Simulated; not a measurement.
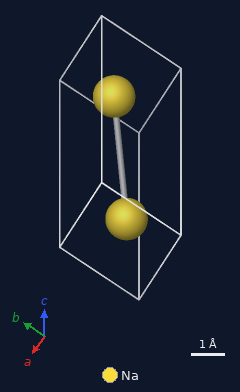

Starting structure of solid Na (built on the hcp type) (coarse preliminary run). The picture is a ball-and-stick view of the cell of the calculation, seen from a free direction.

Method: DFT PBE, scalar-relativistic, plane waves, PAW.

Input file:
```yaml
crystal:
  lattice:
    - [3.7682404875, 0.0, 0.0]
    - [-1.8841202437, 3.2633919897, 0.0]
    - [0.0, 0.0, 6.1547927962]
  atoms:
    - { symbol: Na, position: [0.3333333333, 0.6666666667, 0.75] }
    - { symbol: Na, position: [0.6666666667, 0.3333333333, 0.25] }
basis:
  ecutwfc: 600
  ecutrho_ratio: 5
kpoints:
  mp_grid: { grid: [6, 6, 4] }
hamiltonian:
  xc: pbe
scf:
  occupations: { method: gaussian, width: 0.05 }
output:
  forces: true
  stress: true
  eigenvalues: true
relax:
  f_tol: 0.03
  max_steps: 60
  cell: { stress_tol: 0.3 }
```

> Where does the relaxation end?

Over 2 accepted moves (3 points after the start) the energy falls by 2.6 meV per atom. All forces vanish by symmetry, so only the cell relaxes. Pressure: −0.16 GPa at the start and −0.01 GPa at the end. The SCF was repeated once at an unchanged geometry on a basis and grid sized afresh for the cell, which shifted the energy by less than 0.05 meV per atom at most. No atom moves by more than 0.005 Å relative to the cell. Cell: a = b 3.768 → 3.790 Å (+0.6 %), c 6.155 → 5.956 Å (−3.2 %). Volume −2.1 %. Near-neighbour distances that change, for instance: Na1–Na2 3.769 → 3.696 Å, Na1–Na1 3.768 → 3.790 Å. The space group stays P6_3/mmc (No. 194).

History of the run:

| step | E − E(0), meV/atom | pressure, GPa | volume, Å³/atom | note |
| --- | --- | --- | --- | --- |
| 0 | 0.00 | -0.16 | 37.843 |  |
| 1 | -1.16 | -0.13 | 37.677 |  |
| 2 | -2.63 | -0.01 | 37.048 |  |
| 3 | -2.63 | -0.01 | 37.048 | same geometry, new basis |

The structure at the end:

```
Na
1.0
     3.78999    0.00000    0.00000
    -1.89499    3.28222    0.00000
     0.00000    0.00000    5.95644
Na
2
Cartesian
  0.0000 2.1881 4.4673
  1.8950 1.0941 1.4891
```

After the run, drawn alike:

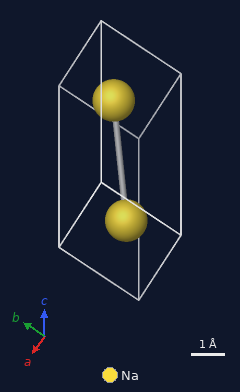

The PBE cell relaxation behind this (2 atoms in its input) took 2.6 s on 4 threads (processor not recorded). The program was a development build.
